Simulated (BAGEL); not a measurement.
**HF/STO-3G (density fitting with qzvpp-jkfit) run of SiH2 (SMILES [SiH2])**

What is the vertical electron affinity of SiH2 at HF/STO-3G (density fitting with qzvpp-jkfit)? 

Program for the calculation: BAGEL 1.2.2.

5 further runs of the same task are left out: 5 set aside as unsound or not needed.

### Step 1. The molecule

SiH2 has 3 atoms, charge 0, and is taken as a singlet. SMILES: `[SiH2]`. Geometry: relaxed at PBE0-D4/def2-TZVP.

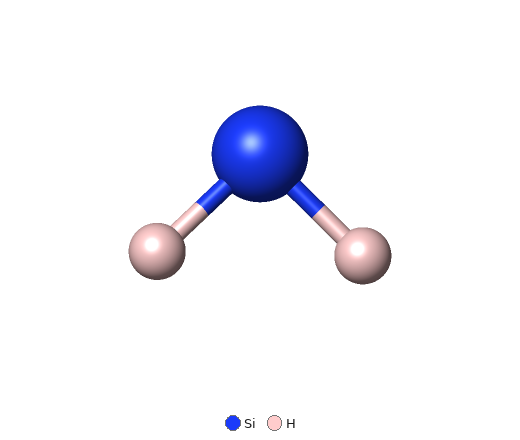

Viewed from a chosen angle; silicon blue, hydrogen pink.

### Step 2. A single-point energy at HF/STO-3G (density fitting with qzvpp-jkfit)

File job.json:

```json
{ "bagel": [

{
  "title": "molecule",
  "basis": "sto-3g",
  "df_basis": "qzvpp-jkfit",
  "angstrom": true,
  "geometry": [
    { "atom": "Si", "xyz": [   -0.491200,    0.468600,   -0.213600 ] },
    { "atom": "H", "xyz": [    0.840300,    0.578600,    0.522500 ] },
    { "atom": "H", "xyz": [   -0.349100,   -1.047200,   -0.308900 ] }
  ]
},
{
  "title": "hf"
},
{
  "title": "print",
  "file": "orbitals.molden",
  "orbitals": true
}

]}
```

Command:

```
$ BAGEL_NUM_THREADS=1 BAGEL job.json > job.out
```

Standard output:

```text
* using 1 threads per process

  ===============================================================
  ===============================================================

  *** Geometry ***

  { "atom" : "Si", "xyz" : [     -0.928233,      0.885526,     -0.403646 ] },
  { "atom" : "H", "xyz" : [      1.587937,      1.093396,      0.987382 ] },
  { "atom" : "H", "xyz" : [     -0.659703,     -1.978921,     -0.583736 ] },

  Number of auxiliary basis functions:      164

  Since a DF basis is specified, we compute 2- and 3-index integrals:
    o Being stored without compression. Storage requirement is 0.000 GB

  Number of basis functions:       11
  Number of electrons      :       16

    * METHOD: MOLECULE                             0.02

  *** RHF ***

  === Nuclear Repulsion ===
     9.9562460366

      * DIIS with orbital gradients will be used.

  === RHF iteration (sto-3g) ===
      0       -286.65423601          0.01003590           0.00
      1       -286.66294176          0.00153493           0.00
      2       -286.66316462          0.00041351           0.00
      3       -286.66318945          0.00006970           0.00
      4       -286.66319005          0.00000715           0.00
      5       -286.66319006          0.00000017           0.00
      6       -286.66319006          0.00000001           0.00
      7       -286.66319006          0.00000000           0.00
    * SCF iteration converged.

    * Permanent dipole moment:
           (    0.055285,    -0.052763,     0.024038) a.u.

    * METHOD: HF                                   0.03

    * METHOD: PRINT                                0.00

  ===============================================================
```

It took 0.18 s on 1 thread of Arm Neoverse V1, shared host.

### Step 3. The doublet anion

File input.json:

```json
{ "bagel" : [

{
  "title" : "molecule",
  "basis" : "sto-3g",
  "df_basis" : "qzvpp-jkfit",
  "angstrom" : "true",
  "geometry" : [
    { "atom" : "Si", "xyz" : [      -0.491200,       0.468600,      -0.213600 ] },
    { "atom" : "H", "xyz" : [       0.840300,       0.578600,       0.522500 ] },
    { "atom" : "H", "xyz" : [      -0.349100,      -1.047200,      -0.308900 ] }
  ]
},

{
  "title" : "uhf",
  "charge" : -1,
  "nopen" : 1
},

{
  "title" : "print",
  "file" : "orbitals.molden",
  "orbitals" : "true"
}

]}
```

Command:

```
$ BAGEL_NUM_THREADS=1 BAGEL input.json > input.out
```

Standard output:

```text
* using 1 threads per process

  ===============================================================
  ===============================================================

  *** Geometry ***

  { "atom" : "Si", "xyz" : [     -0.928233,      0.885526,     -0.403646 ] },
  { "atom" : "H", "xyz" : [      1.587937,      1.093396,      0.987382 ] },
  { "atom" : "H", "xyz" : [     -0.659703,     -1.978921,     -0.583736 ] },

  Number of auxiliary basis functions:      164

  Since a DF basis is specified, we compute 2- and 3-index integrals:
    o Being stored without compression. Storage requirement is 0.000 GB

  Number of basis functions:       11
  Number of electrons      :       16

    * METHOD: MOLECULE                             0.02

  *** Open-shell HF ***

  === Nuclear Repulsion ===
     9.9562460366

      * DIIS with orbital gradients will be used.

  === UHF iteration (sto-3g) ===
      0       -286.45365517          0.02096029           0.00
      1       -286.46082937          0.00333061           0.00
      2       -286.46132950          0.00086307           0.00
      3       -286.46144517          0.00010501           0.00
      4       -286.46147183          0.00001329           0.00
      5       -286.46147866          0.00000781           0.00
      6       -286.46148264          0.00000111           0.00
      7       -286.46148267          0.00000015           0.00
      8       -286.46148267          0.00000004           0.00
      9       -286.46148267          0.00000001           0.00
    * SCF iteration converged.

    * S^2 (UHF) is 0.7556

    * Permanent dipole moment:
           (    0.209077,    -0.199493,     0.090914) a.u.

    * METHOD: UHF                                  0.04

    * METHOD: PRINT                                0.00

  ===============================================================
```

Run time: 0.18 s. Hardware: 1 thread of Arm Neoverse V1, shared host.

### Step 4. Summary of results

Level: HF/STO-3G (density fitting with qzvpp-jkfit).

| quantity | value |
| --- | --- |
| singlet SiH2: total energy | -286.66319 Eh |
| singlet SiH2: dipole moment | 0.20 D |
| singlet SiH2: HOMO energy | -6.35 eV |
| singlet SiH2: LUMO energy | 5.98 eV |
| singlet SiH2: HOMO–LUMO gap | 12.33 eV |
| doublet anion: total energy | -286.46148 Eh |
| doublet anion: ⟨S²⟩ | 0.756 |
| vertical electron affinity (to the doublet anion) | -5.489 eV |

In words: The anion lies 5.49 eV (127 kcal/mol) above the neutral: the electron isn't bound at this level, and such a value depends on the basis. Without diffuse functions anions come out too high. Hartree–Fock misses the correlation that binds many anions. In a minimal basis such a difference can be off by several eV, whatever the method.
